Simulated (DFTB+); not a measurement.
## Single-point calculation of GeNH₅S

- system: GeNH₅S
- method: GFN2-xTB, R-SCC, dispersion built in, COSMO solvent methanole (DFTB+ 25.1)

The geometry comes from this level: GFN2-xTB.

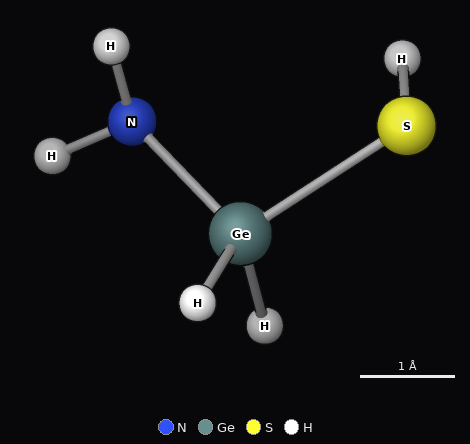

Fig. 1: The input geometry (ball-and-stick view, seen at a tilt). Sticks mark near contacts.

## The input (dftb_in.hsd)
```
Geometry = GenFormat {
  8 C
  N Ge S H
     1  1     -1.027690      0.444160     -0.528700
     2  2      0.618290      0.296910      0.227180
     3  3      0.963650     -1.857690      0.477020
     4  4     -1.386660      1.379120     -0.650750
     5  4     -1.183900     -0.072620     -1.383460
     6  4      0.511550      1.030080      1.539770
     7  4      1.784700      0.856780     -0.561580
     8  4     -0.279950     -2.076740      0.880520
}
Hamiltonian = xTB {
  Method = "GFN2-xTB"
  Solvation = Cosmo {
    Solvent = fromName {
      "methanole"
    }
    RadiiScaling {
      N = 1.1
      Ge = 1.1
      S = 1.1
      H = 1.1
    }
    AngularGrid = 50
    FreeEnergyShift [kcal/mol] = 0.0
    Solver = DomainDecomposition {
      MaxMoment = 10
      Accuracy = 1e-08
    }
  }
}
Options {
  WriteResultsTag = Yes
}
InputVersion = 25.1
```

Hardware: 1 thread of Intel Xeon (Granite Rapids), 32 GiB of memory available, shared host.

Run as:
```bash
dftb+ > dftb.out
```

## Output
```
|  DFTB+ development version (commit: a23bfb2)

Reading input file 'dftb_in.hsd'
Parser version: 14

--------------------------------------------------------------------------------

Processed input in HSD format written to 'dftb_pin.hsd'

Starting initialization...
--------------------------------------------------------------------------------
OpenMP threads:              1
Chosen random seed:          134647050
Current stacksize:           unlimited
Mode:                        Static calculation
Self consistent charges:     Yes
SCC-tolerance:                 0.100000E-04
Max. scc iterations:                    100
Shell resolved Hubbard:      Yes
Spin polarisation:           No
Nr. of up electrons:            10.000000
Nr. of down electrons:          10.000000
Periodic boundaries:         No
Electronic solver:           Relatively robust
Mixer:                       Broyden mixer
Mixing parameter:                  0.200000
Nr. of chrg. vec. in memory:            100
Max. SCC-cycles:                        100
tblite library version:      0.3.0
-> parametrization:          GFN2-xTB
-> repulsion:                Yes
-> dispersion:               Yes
-> halogen bonding:          No
-> electrostatics:           Yes
   -> isotropic:             Yes
   -> anisotropic:           Yes
   -> third-order:           Yes
Electronic temperature:              0.950045E-03 H      0.258520E-01 eV
Initial charges:             Set automatically (system chrg:   0.000E+00)
Included shells:             N:  s, p
                            Ge:  s, p, d
                             S:  s, p, d
                             H:  s
Solvation:                   conductor like screening model
Dielectric constant:           3.360000E+01
Free energy shift:             0.000000E+00 H      0.000000E+00 eV
Grid points:                   4.000000E+02 total            50 per atom
Solver:                      domain decomposition
SASA model:                  No
Solvated fields rescaled:    Yes
Extra options:
                             Mulliken analysis

--------------------------------------------------------------------------------

***  Geometry step: 0

 iSCC Total electronic   Diff electronic      SCC error
    1   -0.10699897E+02    0.00000000E+00    0.96382408E+00
    2   -0.10737301E+02   -0.10699897E+02    0.64417745E+00
    3   -0.10743254E+02   -0.37404183E-01    0.65074880E+00
    4   -0.10741507E+02   -0.59530486E-02    0.53996902E+00
    5   -0.10739976E+02    0.17470008E-02    0.57500926E-01
    6   -0.10739965E+02    0.15314410E-02    0.50074483E-01
    7   -0.10740441E+02    0.10460355E-04    0.20113742E-01
    8   -0.10740446E+02   -0.47518290E-03    0.12964754E-01
    9   -0.10740519E+02   -0.57217670E-05    0.25201651E-02
   10   -0.10740512E+02   -0.72905862E-04    0.89043847E-03
   11   -0.10740510E+02    0.71211059E-05    0.36858007E-03
   12   -0.10740506E+02    0.23937633E-05    0.65560127E-04
   13   -0.10740506E+02    0.35567333E-05    0.54370210E-04
   14   -0.10740507E+02   -0.52360036E-07    0.30550715E-04
   15   -0.10740507E+02   -0.60698286E-06    0.95861955E-05

Total Energy:                      -10.6731171775 H         -290.4303 eV
Extrapolated to 0K:                -10.6731171775 H         -290.4303 eV
Total Mermin free energy:          -10.6731171775 H         -290.4303 eV
Force related energy:              -10.6731171775 H         -290.4303 eV

Cavity information written to dftbp.cosmo

--------------------------------------------------------------------------------
--------------------------------------------------------------------------------
SCC                                    +       0.07 ( 97.2%)       0.07 ( 97.1%)
--------------------------------------------------------------------------------
Missing                                +       0.00 (  2.8%)       0.00 (  2.9%)
Total                                  =       0.07 (100.0%)       0.07 (100.0%)
--------------------------------------------------------------------------------
```

## File detailed.out
```
Fermi distribution function

Calculation with static geometry

********************************************************************************
 iSCC Total electronic   Diff electronic      SCC error
   15   -0.10740507E+02   -0.60698286E-06    0.95861955E-05
********************************************************************************

 Total charge:    -0.00000000

 Atomic gross charges (e)
 Atom           Charge
    1      -0.37293736
    2       0.22167351
    3      -0.42837284
    4       0.19660484
    5       0.19787693
    6      -0.01436646
    7      -0.02307278
    8       0.22259416

Nr. of electrons (up):     20.00000000
Atom populations (up)
 Atom       Population
    1       5.37293736
    2       3.77832649
    3       6.42837284
    4       0.80339516
    5       0.80212307
    6       1.01436646
    7       1.02307278
    8       0.77740584

l-shell populations (up)
 Atom Sh.   l       Population
    1   1   0       1.33882199
    1   2   1       4.03411537
    2   1   0       1.57051459
    2   2   1       1.81525058
    2   3   2       0.39256131
    3   1   0       1.99921001
    3   2   1       4.42166116
    3   3   2       0.00750167
    4   1   0       0.80339516
    5   1   0       0.80212307
    6   1   0       1.01436646
    7   1   0       1.02307278
    8   1   0       0.77740584

Orbital populations (up)
 Atom Sh.   l   m       Population  Label
    1   1   0   0       1.33882199  s
    1   2   1  -1       1.25848038  p_y
    1   2   1   0       1.37921497  p_z
    1   2   1   1       1.39642002  p_x
    2   1   0   0       1.57051459  s
    2   2   1  -1       0.51130937  p_y
    2   2   1   0       0.69073488  p_z
    2   2   1   1       0.61320634  p_x
    2   3   2  -2       0.07016071  d_xy
    2   3   2  -1       0.05237148  d_yz
    2   3   2   0       0.11924508  d_z2
    2   3   2   1       0.07294097  d_xz
    2   3   2   2       0.07784308  d_x2-y2
    3   1   0   0       1.99921001  s
    3   2   1  -1       1.34479617  p_y
    3   2   1   0       1.80166504  p_z
    3   2   1   1       1.27519995  p_x
    3   3   2  -2       0.00089964  d_xy
    3   3   2  -1       0.00195879  d_yz
    3   3   2   0      -0.00018043  d_z2
    3   3   2   1       0.00275716  d_xz
    3   3   2   2       0.00206651  d_x2-y2
    4   1   0   0       0.80339516  s
    5   1   0   0       0.80212307  s
    6   1   0   0       1.01436646  s
    7   1   0   0       1.02307278  s
    8   1   0   0       0.77740584  s

Fermi level:                        -0.2935483726 H           -7.9879 eV
Band energy:                       -10.2372276776 H         -278.5691 eV
TS:                                  0.0000000000 H            0.0000 eV
Band free energy (E-TS):           -10.2372276776 H         -278.5691 eV
Extrapolated E(0K):                -10.2372276776 H         -278.5691 eV
Input / Output electrons (q):     20.0000000000     20.0000000000

Energy H0:                         -10.7537556643 H         -292.6246 eV
Energy SCC:                          0.0214587762 H            0.5839 eV
Solvation energy:                   -0.0082098970 H           -0.2234 eV
Total Electronic energy:           -10.7405067851 H         -292.2641 eV
Repulsive energy:                    0.0715236682 H            1.9463 eV
Total energy:                      -10.6731171775 H         -290.4303 eV
Extrapolated to 0:                 -10.6731171775 H         -290.4303 eV
Total Mermin free energy:          -10.6731171775 H         -290.4303 eV
Force related energy:              -10.6731171775 H         -290.4303 eV

Non-constrained calculation

SCC converged

Dipole moment:   -1.27334877    1.47456534   -0.71203407 au
Dipole moment:   -3.23653001    3.74797154   -1.80981023 Debye
```

## File band.out
```
 KPT            1  SPIN            1  KWEIGHT    1.0000000000000000
     1    -19.5269  2.00000
     2    -17.5768  2.00000
     3    -15.9842  2.00000
     4    -14.0355  2.00000
     5    -13.5657  2.00000
     6    -12.8652  2.00000
     7    -12.2273  2.00000
     8    -11.9221  2.00000
     9    -10.8775  2.00000
    10    -10.7033  2.00000
    11     -5.2724  0.00000
    12     -3.6312  0.00000
    13     -3.1746  0.00000
    14     -2.4750  0.00000
    15     -2.1406  0.00000
    16     -0.5077  0.00000
    17      0.0275  0.00000
    18      0.6713  0.00000
    19      1.8432  0.00000
    20      2.3800  0.00000
    21      3.9382  0.00000
    22      4.5937  0.00000
    23      5.8126  0.00000
    24     13.8135  0.00000
    25     23.6488  0.00000
    26     28.5531  0.00000
    27     30.5984  0.00000
```

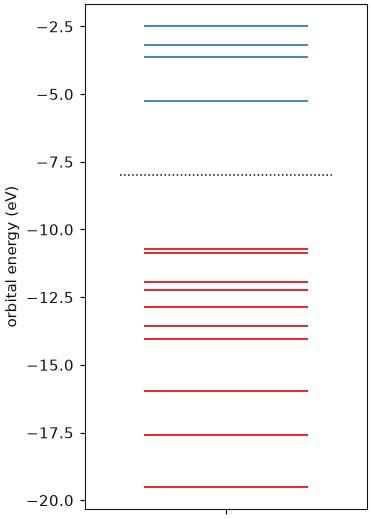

Fig. 2: Orbital energies near the frontier; the dotted line parts filled from empty levels, and levels within 0.02 eV of each other stand side by side. Highest filled −10.70 eV, lowest empty −5.27 eV, 5.43 eV apart.

## Results in brief

- outcome: converged
- Mermin free energy: −10.673117 hartree
- solvation energy: −0.008210 hartree
- basis functions: 27
- HOMO: −10.70 eV
- LUMO: −5.27 eV
- dipole moment: 5.27 D
- peak memory: 0.071 GiB

Settings chosen away from the usual ones: angular_grid.

The DFTB+ run behind this (8 atoms in its input) took 0.1 s (wall time) on one thread of Intel Xeon 6975P-C (Granite Rapids). The machine was shared with other jobs.
